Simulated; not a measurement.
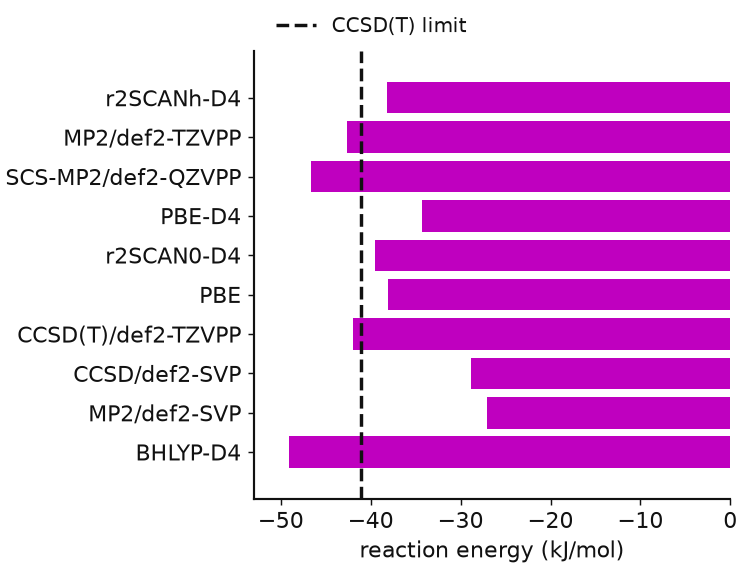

Electronic reaction energy of C₂H₈AlFSi (C[CH]([AlH2])[SiH2]F) + CH₅N (CN) → CH₆FNSi (CN[SiH2]F) + C₂H₇Al (C[CH2][AlH2]) (SMILES in brackets) at several levels (functionals in def2-TZVPP unless a basis is named), isolated molecules at PBE0-D4 triple-zeta geometries, minima by their frequencies, no zero-point or thermal terms. The line is frozen-core CCSD(T) at the basis limit (MP2 extrapolated from triple and quadruple zeta, plus CCSD(T) less MP2 in a smaller set). No dispersion term is added to PBE. The distance of MP2/def2-TZVPP, SCS-MP2/def2-QZVPP, CCSD(T)/def2-TZVPP, CCSD/def2-SVP and MP2/def2-SVP to the limit includes basis error.

Question: Which level comes closest to the line (CCSD(T) limit), and which misses most?

Answer: Closest CCSD(T)/def2-TZVPP (−42.0 kJ/mol), against −41.1 kJ/mol; farthest MP2/def2-SVP (−27.0 kJ/mol).

Question: What do zero-point energy and temperature add?

Answer: Zero-point change −2.5 kJ/mol; at 298.15 K and 1 bar the CCSD(T) limit plus thermal terms gives an enthalpy of reaction of −42.8 and a free energy of −50.1 kJ/mol (harmonic PBE0-D4 modes, ideal gas).

Note: one conformer of each flexible molecule.
